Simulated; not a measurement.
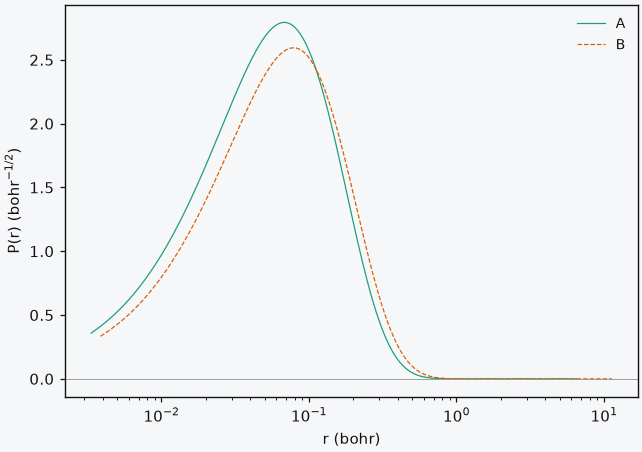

Two nuclei with the same 11 electrons, [Ne] 3s1 (high spin), were computed: Al²⁺; P⁴⁺. All numbers are computed, not measured: non-relativistic Kohn-Sham, PBE, spin-polarised, spherical densities, point nucleus (the in-house radial solver).

The plot shows P(r) = r R(r) of the 1s up orbital in both runs.

Q: Assign A and B.

Answer: A is P⁴⁺ (⟨r⟩ = 0.104 bohr, eigenvalue −2136 eV); B is Al²⁺ (⟨r⟩ = 0.121 bohr, eigenvalue −1529 eV). The larger nuclear charge pulls the orbital in.

Timing: of two timed runs behind this, the shorter took 1.4 s of wall time and the longer 1.5 s, on one thread (processor not recorded).
